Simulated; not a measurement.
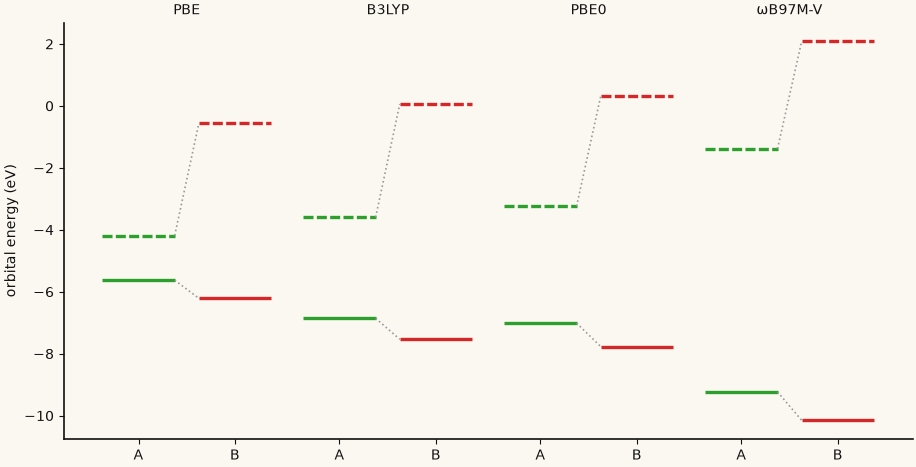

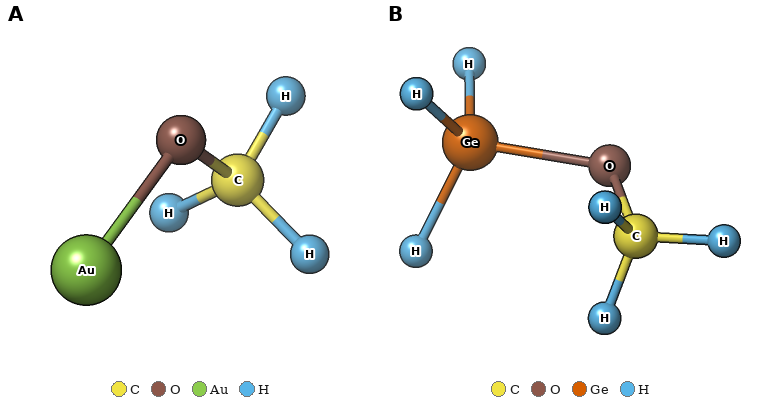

One change: A, CH₃AuO (SMILES C[O][Au]), becomes B, CH₆GeO (SMILES C[O][GeH3]). Au on O is replaced by GeH₃. HOMO (solid) and LUMO (dashed) computed in def2-TZVPP at PBE0-D4/def2-TZVP geometries, both minima by their frequencies, gas phase. Empty levels above zero depend strongly on the basis.

Question: What does the change do to HOMO and LUMO?

Answer: PBE: the HOMO falls by 0.58 eV, the LUMO rises by 3.62 eV, and the separation goes from 1.44 to 5.64 eV. B3LYP: the HOMO falls by 0.68 eV, the LUMO rises by 3.65 eV, and the separation goes from 3.26 to 7.59 eV. PBE0: the HOMO falls by 0.76 eV, the LUMO rises by 3.55 eV, and the separation goes from 3.77 to 8.08 eV. ωB97M-V: the HOMO falls by 0.92 eV, the LUMO rises by 3.46 eV, and the separation goes from 7.85 to 12.23 eV.

Question: Do the functionals agree on the effect?

Answer: They agree on the direction for both levels; the HOMO shift lies between −0.92 and −0.58 eV and the LUMO shift between 3.46 and 3.65 eV, while the separations themselves differ by up to 6.6 eV between functionals.

Note: core potentials past krypton; spin-orbit coupling is left out, and with Au it can shift these values.
